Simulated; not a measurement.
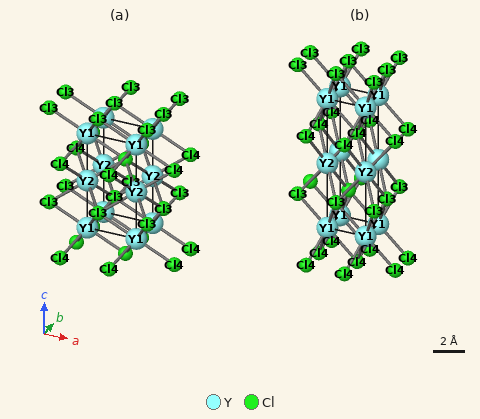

The structure of a crystal of YCl (built on the nickel arsenide_194 type) before (left) and after (right) a relaxation, at one scale.

The picture is a ball-and-stick view of the cell of the calculation, seen slightly off an axis.

Case: nickel arsenide type (P6_3/mmc, No. 194).

Computed with DFT PBE, scalar-relativistic, plane waves, PAW.

Input
```yaml
crystal:
  lattice:
    - [4.4296286467, 0.0, 0.0]
    - [-2.2148143234, 3.8361709374, 0.0]
    - [0.0, 0.0, 6.3280414546]
  atoms:
    - { symbol: "Y", position: [0.0, 0.0, 0.0] }
    - { symbol: "Y", position: [0.0, 0.0, 0.5] }
    - { symbol: Cl, position: [0.3333333333, 0.6666666667, 0.25] }
    - { symbol: Cl, position: [0.6666666667, 0.3333333333, 0.75] }
basis:
  ecutwfc: 420
kpoints:
  mp_grid: { grid: [12, 12, 8] }
hamiltonian:
  xc: pbe
scf:
  occupations: { method: gaussian, width: 0.1 }
output:
  forces: true
  stress: true
  eigenvalues: true
relax:
  adjacent_minimum: "off"
  f_tol: 0.01
  max_steps: 80
  cell: { stress_tol: 0.05 }
```

Launched with:
```bash
dft run input.yaml --threads 1 --pin off --max-ram 2560MiB --backend cpu --events-out ev --progress --plain --runs-dir out
```

Question: Describe what moved and what it gained.

Answer: No atom moves by more than 0.005 Å relative to the cell. The drawn cell changes as follows: a = b 4.430 → 3.459 Å (−21.9 %), c 6.328 → 8.660 Å (+36.9 %); the volume changes by −16.5 %. Near-neighbour distances that change, for instance: Y1–Y2 3.164 → 4.330 Å, Y1–Y1 4.430 → 3.459 Å, Y1–Cl3 3.007 → 2.946 Å. Among the angles between lasting bonds that change: Y1–Cl3–Y2 63.5° → 94.6°, Cl3–Y1–Cl4 85.1° → 108.1°, Y1–Cl3–Y1 94.9° → 71.9°. The space group stays P6_3/mmc (No. 194). After 12 accepted moves (15 points after the start) the energy has fallen by 1.960 eV per cell of the calculation. All forces vanish by symmetry, so only the cell relaxes. The pressure goes from −3.08 to 0.01 GPa. The line search rejected the trial step at point 9 of the run. The SCF was repeated twice at an unchanged geometry on a basis and grid sized afresh for the cell, which shifted the energy by 45.8 meV per cell of the calculation at most. Cost: 3.9 min on 1 thread of Arm Neoverse V1 (shared host), peak memory 0.47 GiB.
